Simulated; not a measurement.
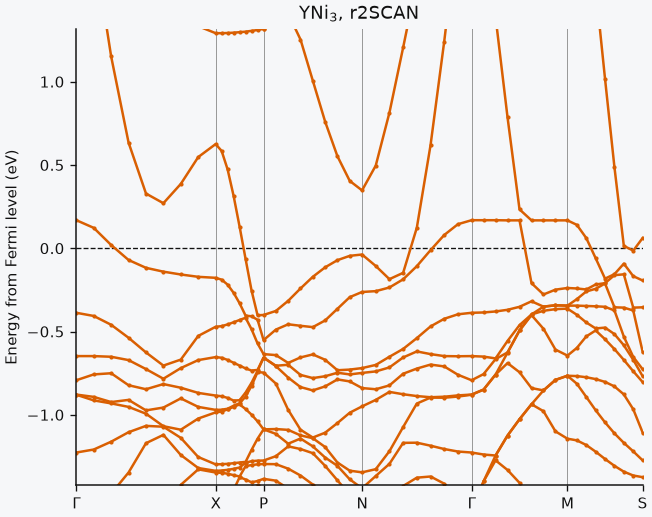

Band structure. Energies are counted from the Fermi level. The path runs straight from each named point to the next.

Question: Which Bravais lattice do the labels of the path belong to?

Answer: A body-centred tetragonal lattice: the path Γ–X–P–N–Γ–M–S runs through the special points of its Brillouin zone.

Calculation on YNi3, space group I4/mmm, 4 atoms in the cell, a structure borrowed from another compound; a = 3.93 Å, b = 3.93 Å, c = 4.90 Å, α = 66.37°, β = 66.37°, γ = 90.00°.

Level of theory: DFT with r2SCAN, PAW plane waves, no spin polarisation, 10×10×8 k mesh, Fermi-Dirac smearing of 0.1 eV.

Question: Does this material conduct, going by its bands?

Answer: A metal: bands cross the Fermi level along this path.

The run has no spin polarisation, so a magnetic state may lie lower. The structure was built from a prototype or by substitution, so it need not be a known phase. The cell is at −10 GPa in this functional.

The run behind this (4 atoms in its input) took 58 s (wall time) on one thread (processor not recorded). The program was a development build.
